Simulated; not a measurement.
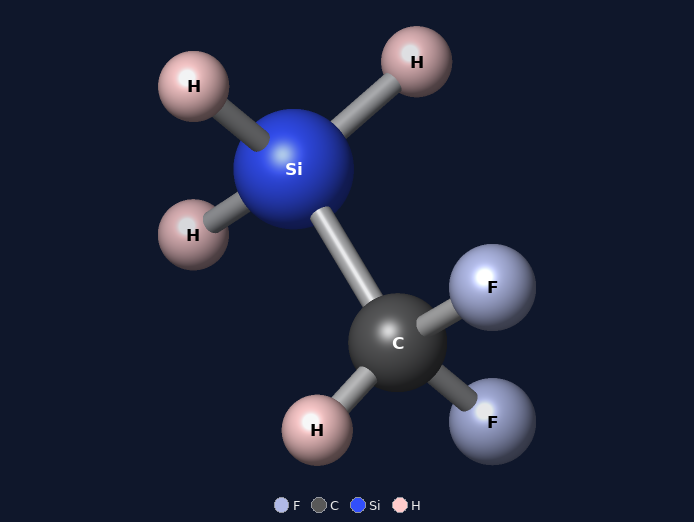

The geometry was computed by an optimisation with PBE0-D4/def2-TZVP. No frequency run is at hand to confirm it as a minimum. Method: RKS PBE0-D4/def2-TZVPP.

Q: Estimate the dispersion correction.

A: −9.7 kJ/mol.

Q: Estimate the HOMO–LUMO gap.

A: 9.04 eV.

Q: Give the HOMO energy (Kohn–Sham orbital) at this level.

A: −8.74 eV.

The PBE0-D4/def2-TZVPP run behind this (8 atoms in its input) took 2.5 s on 2 threads of Arm Neoverse V2. The host was shared with other jobs. The program was a development build.
